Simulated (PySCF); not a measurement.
C6H11OPSi

```json
{"atom": "C", "x (Å)": "2.5357", "y (Å)": "0.3846", "z (Å)": "0.7499"}
{"atom": "C", "x (Å)": "2.2222", "y (Å)": "-0.4076", "z (Å)": "-0.2673"}
{"atom": "C", "x (Å)": "0.8677", "y (Å)": "-0.7007", "z (Å)": "-0.7023"}
{"atom": "C", "x (Å)": "0.6453", "y (Å)": "-1.4452", "z (Å)": "-1.7884"}
{"atom": "Si", "x (Å)": "-0.5836", "y (Å)": "-0.0656", "z (Å)": "0.3424"}
{"atom": "P", "x (Å)": "-0.5088", "y (Å)": "-0.6751", "z (Å)": "2.5110"}
{"atom": "C", "x (Å)": "-1.2495", "y (Å)": "1.6953", "z (Å)": "-0.0087"}
{"atom": "C", "x (Å)": "-2.4425", "y (Å)": "0.9442", "z (Å)": "-0.5901"}
{"atom": "O", "x (Å)": "-2.0605", "y (Å)": "-0.4092", "z (Å)": "-0.3525"}
{"atom": "H", "x (Å)": "1.7807", "y (Å)": "0.8761", "z (Å)": "1.3429"}
{"atom": "H", "x (Å)": "3.5592", "y (Å)": "0.5737", "z (Å)": "1.0257"}
{"atom": "H", "x (Å)": "3.0101", "y (Å)": "-0.8797", "z (Å)": "-0.8424"}
{"atom": "H", "x (Å)": "1.4538", "y (Å)": "-1.8447", "z (Å)": "-2.3826"}
{"atom": "H", "x (Å)": "-0.3538", "y (Å)": "-1.6728", "z (Å)": "-2.1176"}
{"atom": "H", "x (Å)": "0.6392", "y (Å)": "-1.4310", "z (Å)": "2.3689"}
{"atom": "H", "x (Å)": "-1.3370", "y (Å)": "-1.7686", "z (Å)": "2.3299"}
{"atom": "H", "x (Å)": "-1.5032", "y (Å)": "2.3050", "z (Å)": "0.8516"}
{"atom": "H", "x (Å)": "-0.7193", "y (Å)": "2.3022", "z (Å)": "-0.7337"}
{"atom": "H", "x (Å)": "-2.5761", "y (Å)": "1.0908", "z (Å)": "-1.6625"}
{"atom": "H", "x (Å)": "-3.3848", "y (Å)": "1.1391", "z (Å)": "-0.0770"}
```

Geometry: GFN2-xTB.

The calculation used PySCF 2.14.0, PBE0/pcSseg-1, SCF density, gas phase, non-relativistic.

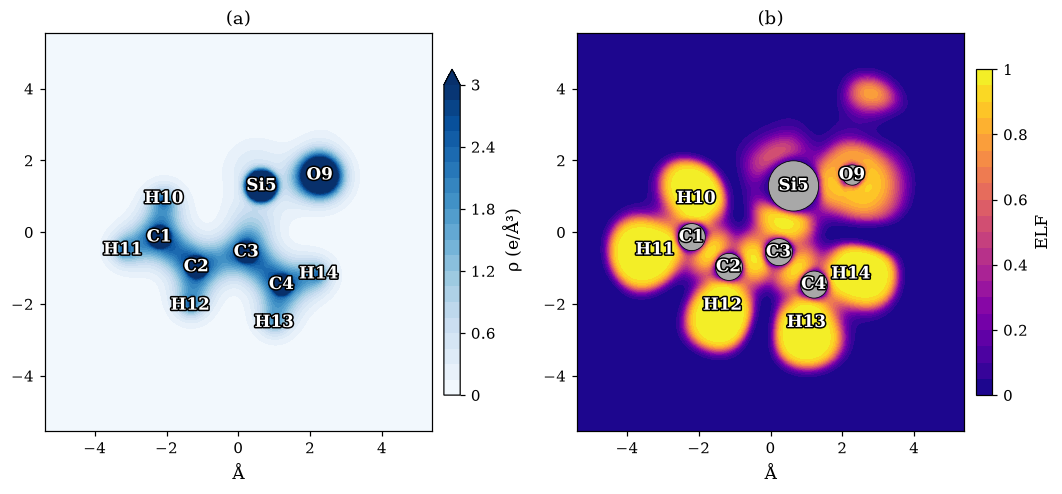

Figure 1. (a) electron density; (b) electron localisation function on the plane of atoms C2, C1 and H10. Grey discs cover the atomic cores in the ELF map.

> What does the map show?

- The section cuts through C, Si, O and H sites.
- C–C (1.33 Å): ρ is about 2.3 e/Å³ halfway; the ELF peaks at about 0.95 between the atoms; a multiple bond.
- Si–O (1.67 Å): ρ at the midpoint is about 1.1 e/Å³; the ELF peaks at about 0.85 between the atoms: a shared but strongly polarised pair.
- C–Si (1.90 Å): ρ at the midpoint is about 0.93 e/Å³; the ELF peaks at about 0.95 between the atoms (localised, covalent bonding).
- C–H (1.08 Å): the density is about 2.1 e/Å³ at the midpoint; the ELF climbs to about 1 towards the hydrogen, as it does in any bond to H: an ordinary covalent bond to hydrogen.
- C–C (1.45 Å): ρ is about 1.9 e/Å³ halfway; the ELF peaks at about 0.95 between the atoms: localised, covalent bonding.
- The ELF also peaks beside O9, away from the bonds: lone-pair regions.

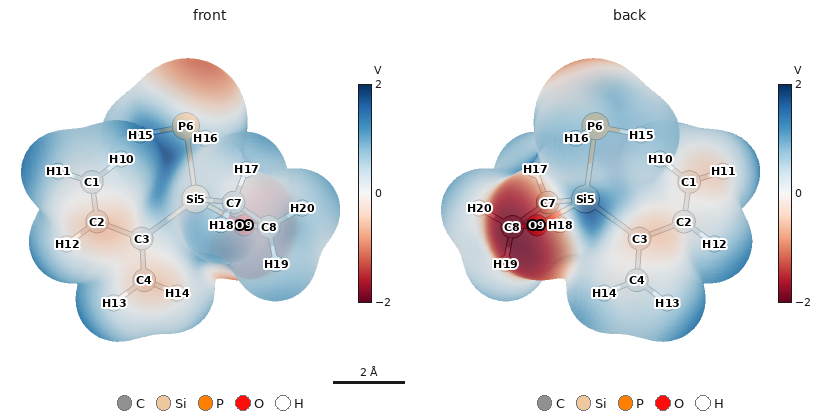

Figure 2. The electrostatic potential painted on the density surface at 0.004 e/bohr³, seen from the front and from behind; red is negative and blue positive.

> Which sites attract a positive test charge, and which a negative one?

A positive charge is drawn to the negative regions and a negative charge to the positive ones. The most negative region (about −1.9 V) lies over O9, the most positive (about +1.6 V) over Si5 and H10. O9 is a likely acceptor of a hydrogen bond.

> What dipole moment does the calculation give?

Its dipole moment is 1.64 D.

Time and hardware: the PBE0/pcSseg-1 NMR shielding run behind this (20 atoms in its input) took 82 s (wall time) on one thread of Intel Xeon Platinum 8259CL, with a peak memory of 1.1 GiB. The host was shared, so the time is rough.
